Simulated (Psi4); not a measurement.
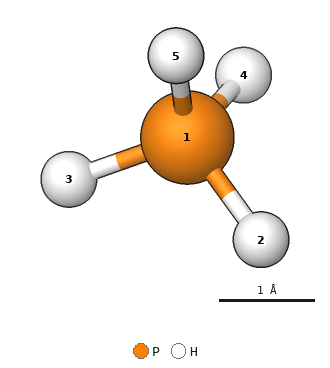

*The structure (ball-and-stick view, seen at a tilt; atoms are numbered from 1 in the order of the input).*

Bond lengths as drawn: H–P 1.38 Å.

**Run report: PH4 (charge +1), single-point calculation (part 1 of 2)**

PH4 (phosphonium), charge +1, SMILES [PH4+], computed with BCCD/cc-pVDZ-DK, RHF, DKH2 (Psi4 1.11).

The geometry comes from this level: GFN2-xTB.

## Log
```
Psi4 1.11 release

Relativistic analytic gradients are not implemented yet, re-routing to finite differences.

   => Loading Basis Set <=

    Name: CC-PVDZ-DK
    Role: ORBITAL
    Keyword: BASIS

         ---------------------------------------------------------
                                   SCF
                              RHF Reference
                        1 Threads,   1525 MiB Core
         ---------------------------------------------------------

  ==> Geometry <==

    Molecular point group: c1
    Full point group: C1

    Geometry (in Bohr), charge = 1, multiplicity = 1:

       Center              X                  Y                   Z               Mass
    ------------   -----------------  -----------------  -----------------  -----------------
         P           -0.000005984463    -0.000000544147     0.000013602231    30.973761998420
         H            2.565259435537    -0.115897444147     0.397611972231     1.007825032230
         H           -1.166533924463    -1.920056774147     1.305738762231     1.007825032230
         H           -0.494811874463    -0.252751414147    -2.538625577769     1.007825032230
         H           -0.903729714463     2.288722355853     0.834856802231     1.007825032230

  Running in c1 symmetry.

  Rotational constants: A =      3.31769  B =      3.31725  C =      3.31684 [cm^-1]
  Rotational constants: A =  99461.86995  B =  99448.59046  C =  99436.45847 [MHz]
  Nuclear repulsion =   24.503795148253730

  Charge       = 1
  Multiplicity = 1
  Electrons    = 18
  Nalpha       = 9
  Nbeta        = 9

  ==> Algorithm <==

  SCF Algorithm Type is DF.
  DIIS enabled.
  MOM disabled.
  Fractional occupation disabled.
  Guess Type is SAD.
  Energy threshold   = 1.00e-08
  Density threshold  = 1.00e-08
  Integral threshold = 1.00e-12

  ==> Primary Basis <==

  Basis Set: CC-PVDZ-DK
    Blend: CC-PVDZ-DK
    Number of shells: 20
    Number of basis functions: 38
    Number of Cartesian functions: 39
    Spherical Harmonics?: true
    Max angular momentum: 2

   => Loading Basis Set <=

    Name: (CC-PVDZ-DK AUX)
    Role: JKFIT
    Keyword: DF_BASIS_SCF

   => Loading Basis Set <=

    Name: (CC-PVDZ-DK AUX)
    Role: DECON
    Keyword: BASIS_RELATIVISTIC

  ==> Integral Setup <==

  DFHelper Memory: AOs need 0.003 GiB; user supplied 1.118 GiB.
  SCF_SUBTYPE=INCORE selected. In-core MEM_DF algorithm will be used.
  Using in-core AOs.

  ==> MemDFJK: Density-Fitted J/K Matrices <==

    J tasked:                   Yes
    K tasked:                   Yes
    wK tasked:                   No
    Memory [MiB]:              1144
    Algorithm:                 Core
    Schwarz Cutoff:           1E-12
    Mask sparsity (%):       0.0000
    Fitting Condition:        1E-10

   => Auxiliary Basis Set <=

  Basis Set: (CC-PVDZ-DK AUX)
    Blend: DEF2-UNIVERSAL-JKFIT
    Number of shells: 62
    Number of basis functions: 200
    Number of Cartesian functions: 235
    Spherical Harmonics?: true
    Max angular momentum: 4

    Computing 2-order Douglas-Kroll-Hess integrals.
    Adding Douglas-Kroll-Hess corrections to the potential integrals.
    Using canonical orthogonalization.
  Minimum eigenvalue in the overlap matrix is 1.7973349952E-02.
  Reciprocal condition number of the overlap matrix is 4.3855738593E-03.

  ==> Pre-Iterations <==

  SCF Guess: Superposition of Atomic Densities via on-the-fly atomic UHF (no occupation information).

   -------------------------
    Irrep   Nso     Nmo
   -------------------------
     A         38      38
   -------------------------
    Total      38      38
   -------------------------

  ==> Iterations <==

                           Total Energy        Delta E     RMS |[F,P]|

   @DF-RHF iter SAD:  -343.70291165505483   -3.43703e+02   0.00000e+00
   @DF-RHF iter   1:  -343.55281101994916    1.50101e-01   5.09717e-03 DIIS/ADIIS
   @DF-RHF iter   2:  -343.59434597026234   -4.15350e-02   1.35357e-03 DIIS/ADIIS
   @DF-RHF iter   3:  -343.59815248855188   -3.80652e-03   3.38488e-04 DIIS/ADIIS
   @DF-RHF iter   4:  -343.59834238942256   -1.89901e-04   6.73351e-05 DIIS
   @DF-RHF iter   5:  -343.59835283781069   -1.04484e-05   5.59615e-06 DIIS
   @DF-RHF iter   6:  -343.59835290161965   -6.38090e-08   4.94635e-07 DIIS
   @DF-RHF iter   7:  -343.59835290200732   -3.87672e-10   4.48289e-08 DIIS
   @DF-RHF iter   8:  -343.59835290200982   -2.50111e-12   2.22127e-09 DIIS
  Energy and wave function converged.

  ==> Post-Iterations <==

    Orbital Energies [Eh]
    ---------------------

    Doubly Occupied:

       1A    -80.494528     2A     -7.856727     3A     -5.714603
       4A     -5.714603     5A     -5.714602     6A     -1.189148
       7A     -0.842315     8A     -0.842295     9A     -0.842249

    Virtual:

      10A     -0.066452    11A     -0.066408    12A     -0.066383
      13A     -0.065833    14A      0.191565    15A      0.191570
      16A      0.191589    17A      0.316155    18A      0.316173
      19A      0.407941    20A      0.462743    21A      0.462776
      22A      0.462794    23A      0.568390    24A      0.942526
      25A      0.942622    26A      0.942628    27A      1.190106
      28A      1.190115    29A      1.190138    30A      1.538852
      31A      1.538893    32A      1.538957    33A      1.719075
      34A      1.719223    35A      1.892167    36A      2.128966
      37A      2.129088    38A      2.129175

    Final Occupation by Irrep:
              A
    DOCC [     9 ]
    NA   [     9 ]
    NB   [     9 ]

  @DF-RHF Final Energy:  -343.59835290200982

   => Energetics <=

    Nuclear Repulsion Energy =             24.5037951482537295
    One-Electron Energy =                -517.7821509294712996
    Two-Electron Energy =                 149.6800028792077626
    Total Energy =                       -343.5983529020097649

Computation Completed

Properties will be evaluated at   0.000000,   0.000000,   0.000000 [a0]

Properties computed using the SCF density matrix

 Multipole Moments:

 ------------------------------------------------------------------------------------
     Multipole            Electronic (a.u.)      Nuclear  (a.u.)        Total (a.u.)
 ------------------------------------------------------------------------------------

 L = 1.  Multiply by 2.5417464519 to convert [e a0] to [Debye]
 Dipole X            :         -0.0001229            0.0000942           -0.0000288
 Dipole Y            :         -0.0000285            0.0000086           -0.0000199
 Dipole Z            :          0.0002012           -0.0002140           -0.0000128
 Magnitude           :                                                    0.0000372

 ------------------------------------------------------------------------------------

	total time  =          0 seconds =       0.00 minutes
   => Loading Basis Set <=

    Name: (CC-PVDZ-DK AUX)
    Role: DECON
    Keyword: BASIS_RELATIVISTIC

 MINTS: Wrapper to libmints.

   Calculation information:
      Number of threads:                 1
      Number of atoms:                   5
      Number of AO shells:              20
      Number of SO shells:              20
      Number of primitives:             70
      Number of atomic orbitals:        39
      Number of basis functions:        38

      Number of irreps:                  1
      Integral cutoff                 1.00e-12
      Number of functions per irrep: [  38 ]

 OEINTS: Overlap, kinetic, potential, dipole, and quadrupole integrals
         stored in file 35.

      Computing two-electron integrals...done
      Computed 261898 non-zero two-electron integrals.
        Stored in file 33.

	Wfn Parameters:
	--------------------
	Wavefunction         = BCCD
	Number of irreps     = 1
	Number of MOs        = 38
	Number of active MOs = 33
	AO-Basis             = NONE
	Semicanonical        = false
	Reference            = RHF
	Print Level          = 1

	IRREP	# MOs	# FZDC	# DOCC	# SOCC	# VIRT	# FZVR
	-----	-----	------	------	------	------	------
	 A	   38	    5	    4	    0	    29	    0
	Transforming integrals...
	IWL integrals will be retained.
	(OO|OO)...
	Presorting SO-basis two-electron integrals.
	Sorting File: SO Ints (nn|nn) nbuckets = 1
	Constructing frozen core operators
	Starting first half-transformation.
	Sorting half-transformed integrals.
	First half integral transformation complete.
	Starting second half-transformation.
	Two-electron integral transformation complete.
	(OO|OV)...
	Starting second half-transformation.
	Two-electron integral transformation complete.
	(OO|VV)...
	Starting second half-transformation.
	Two-electron integral transformation complete.
	(OV|OO)...
	Starting first half-transformation.
	Sorting half-transformed integrals.
	First half integral transformation complete.
	Starting second half-transformation.
	Two-electron integral transformation complete.
	(OV|OV)...
	Starting second half-transformation.
	Two-electron integral transformation complete.
	(OV|VV)...
	Starting second half-transformation.
	Two-electron integral transformation complete.
	(VV|OO)...
	Starting first half-transformation.
	Sorting half-transformed integrals.
	First half integral transformation complete.
	Starting second half-transformation.
	Two-electron integral transformation complete.
	(VV|OV)...
	Starting second half-transformation.
	Two-electron integral transformation complete.
	(VV|VV)...
	Starting second half-transformation.
	Two-electron integral transformation complete.
	Frozen core energy     =   -350.55552191578658

	Size of irrep 0 of <ab|cd> integrals:      0.707 (MW) /      5.658 (MB)
	Total:                                     0.707 (MW) /      5.658 (MB)

	Size of irrep 0 of <ia|bc> integrals:      0.098 (MW) /      0.780 (MB)
	Total:                                     0.098 (MW) /      0.780 (MB)

	Size of irrep 0 of tijab amplitudes:       0.013 (MW) /      0.108 (MB)
	Total:                                     0.013 (MW) /      0.108 (MB)

	Nuclear Rep. energy          =     24.50379514825373
	SCF energy                   =   -343.59835290200982
	One-electron energy          =    -27.66120463797484
	Two-electron energy          =     10.11462134579918
	Reference energy             =   -343.59831005970852

	total time  =          0 seconds =       0.00 minutes
            **************************
            *                        *
            *        CCENERGY        *
            *                        *
            **************************

    Nuclear Rep. energy (wfn)     =   24.503795148253730
    SCF energy          (wfn)     = -343.598352902009822
    Reference energy    (file100) = -343.598310059708524

    Input parameters:
    -----------------
    Wave function   =     BCCD
    Reference wfn   =     RHF
    Brueckner       =     Yes
    Brueckner conv. =     5.0e-05
    Memory (Mbytes) =     1600.0
    Maxiter         =     50
    R_Convergence   =     1.0e-07
    E_Convergence   =     1.0e-06
    Restart         =     Yes
    DIIS            =     Yes
    AO Basis        =     NONE
    ABCD            =     NEW
    Cache Level     =     2
    Cache Type      =     LOW
    Print Level     =     1
    Num. of threads =     1
    # Amps to Print =     10
    Print MP2 Amps? =     No
    Analyze T2 Amps =     No
    Print Pair Ener =     No
    Local CC        =     No
    SCS-MP2         =     False
    SCSN-MP2        =     False
    SCS-CCSD        =     False

MP2 correlation energy -0.1283392357823407
                Solving CC Amplitude Equations
                ------------------------------
  Iter             Energy              RMS        T1Diag      D1Diag    New D1Diag    D2Diag
  ----     ---------------------    ---------   ----------  ----------  ----------   --------
     0        -0.128339235782341    0.000e+00    0.000000    0.000000    0.000000    0.108481
     1        -0.150408445057752    4.733e-02    0.005839    0.009221    0.009221    0.129486
     2        -0.157750783821661    1.537e-02    0.008832    0.014058    0.014058    0.138246
     3        -0.157960558422801    2.940e-03    0.009640    0.015399    0.015399    0.139104
     4        -0.157972165154646    7.009e-04    0.009840    0.015737    0.015737    0.139216
     5        -0.157968898672257    1.858e-04    0.009897    0.015835    0.015835    0.139202
     6        -0.157969155996373    3.808e-05    0.009909    0.015854    0.015854    0.139200
     7        -0.157969389564521    5.983e-06    0.009909    0.015856    0.015856    0.139200
     8        -0.157969355255652    1.447e-06    0.009909    0.015856    0.015856    0.139200
     9        -0.157969344943788    3.496e-07    0.009909    0.015856    0.015856    0.139200
    10        -0.157969347931669    8.677e-08    0.009909    0.015856    0.015856    0.139200

    Iterations converged.

    Largest TIA Amplitudes:
              3   0        -0.0124128490
              1   2        -0.0123883871
              2   1        -0.0122328182
              2  16        -0.0062895488
              1  15        -0.0057374646
              3  15         0.0051062555
              3  14         0.0050426554
              2  14         0.0044086773
              0   3        -0.0043937571
              3  10        -0.0039590601

    Largest TIjAb Amplitudes:
      2   2   1   1        -0.0326847421
      3   3   0   0        -0.0314716143
      1   1   7   7        -0.0282363606
      3   3   8   8        -0.0270599465
      1   1   0   0        -0.0255560875
      1   1   2   2        -0.0255290016
      3   3   2   2        -0.0250802100
      2   2   2   2        -0.0245025740
      1   1   1   1        -0.0237552915
      2   2   5   5        -0.0233849471

    SCF energy       (wfn)                    = -343.598352902009822
    Reference energy (file100)                = -343.598310059708524

    Opposite-spin MP2 correlation energy      =   -0.110585654098157
    Same-spin MP2 correlation energy          =   -0.017753581684184
    Singles MP2 correlation energy            =   -0.000000000000000
    MP2 correlation energy                    =   -0.128339235782341
      * MP2 total energy                      = -343.726649295490859

    Opposite-spin CCSD correlation energy     =   -0.138542437755194
    Same-spin CCSD correlation energy         =   -0.019426910176475
    Singles CCSD correlation energy           =    0.000000000000000
    CCSD correlation energy                   =   -0.157969347931669
      * CCSD total energy                     = -343.756279407640193

    Rotating orbitals.  Maximum T1 =  0.012412848971
Brueckner convergence check: False

	Wfn Parameters:
	--------------------
	Wavefunction         = BCCD
	Number of irreps     = 1
	Number of MOs        = 38
	Number of active MOs = 33
	AO-Basis             = NONE
	Semicanonical        = false
	Reference            = RHF
	Print Level          = 1

	IRREP	# MOs	# FZDC	# DOCC	# SOCC	# VIRT	# FZVR
	-----	-----	------	------	------	------	------
	 A	   38	    5	    4	    0	    29	    0
	Transforming integrals...
	IWL integrals will be retained.
	(OO|OO)...
	Presorting SO-basis two-electron integrals.
	Sorting File: SO Ints (nn|nn) nbuckets = 1
	Constructing frozen core operators
	Starting first half-transformation.
	Sorting half-transformed integrals.
	First half integral transformation complete.
	Starting second half-transformation.
	Two-electron integral transformation complete.
	(OO|OV)...
	Starting second half-transformation.
	Two-electron integral transformation complete.
	(OO|VV)...
	Starting second half-transformation.
	Two-electron integral transformation complete.
	(OV|OO)...
	Starting first half-transformation.
	Sorting half-transformed integrals.
	First half integral transformation complete.
	Starting second half-transformation.
	Two-electron integral transformation complete.
	(OV|OV)...
	Starting second half-transformation.
	Two-electron integral transformation complete.
	(OV|VV)...
	Starting second half-transformation.
	Two-electron integral transformation complete.
	(VV|OO)...
	Starting first half-transformation.
	Sorting half-transformed integrals.
	First half integral transformation complete.
	Starting second half-transformation.
	Two-electron integral transformation complete.
	(VV|OV)...
	Starting second half-transformation.
	Two-electron integral transformation complete.
	(VV|VV)...
	Starting second half-transformation.
	Two-electron integral transformation complete.
	Frozen core energy     =   -350.55552191578658

	Size of irrep 0 of <ab|cd> integrals:      0.707 (MW) /      5.658 (MB)
	Total:                                     0.707 (MW) /      5.658 (MB)

	Size of irrep 0 of <ia|bc> integrals:      0.098 (MW) /      0.780 (MB)
	Total:                                     0.098 (MW) /      0.780 (MB)

	Size of irrep 0 of tijab amplitudes:       0.013 (MW) /      0.108 (MB)
	Total:                                     0.013 (MW) /      0.108 (MB)

	Nuclear Rep. energy          =     24.50379514825373
	SCF energy                   =   -343.59835290200982
	One-electron energy          =    -27.67727279638930
	Two-electron energy          =     10.13187791070068
	Reference energy             =   -343.59712165322145

	total time  =          0 seconds =       0.00 minutes
            **************************
            *                        *
            *        CCENERGY        *
            *                        *
            **************************

    Nuclear Rep. energy (wfn)     =   24.503795148253730
    SCF energy          (wfn)     = -343.756279407640193
    Reference energy    (file100) = -343.597121653221450

    Input parameters:
    -----------------
    Wave function   =     BCCD
    Reference wfn   =     RHF
    Brueckner       =     Yes
    Brueckner conv. =     5.0e-05
    Memory (Mbytes) =     1600.0
    Maxiter         =     50
    R_Convergence   =     1.0e-07
    E_Convergence   =     1.0e-06
    Restart         =     Yes
    DIIS            =     Yes
    AO Basis        =     NONE
    ABCD            =     NEW
    Cache Level     =     2
    Cache Type      =     LOW
    Print Level     =     1
    Num. of threads =     1
    # Amps to Print =     10
    Print MP2 Amps? =     No
    Analyze T2 Amps =     No
    Print Pair Ener =     No
    Local CC        =     No
    SCS-MP2         =     False
    SCSN-MP2        =     False
    SCS-CCSD        =     False

    Using old T1 amplitudes.
    Using old T2 amplitudes.
```

The Psi4 run behind this (5 atoms in its input) needed 2.6 s of wall time on one thread of Intel Xeon 6975P-C (Granite Rapids). Command: `psi4 --qcschema input.json -n 1 --memory 1600MB`. The host was shared with other jobs, which can slow a run.
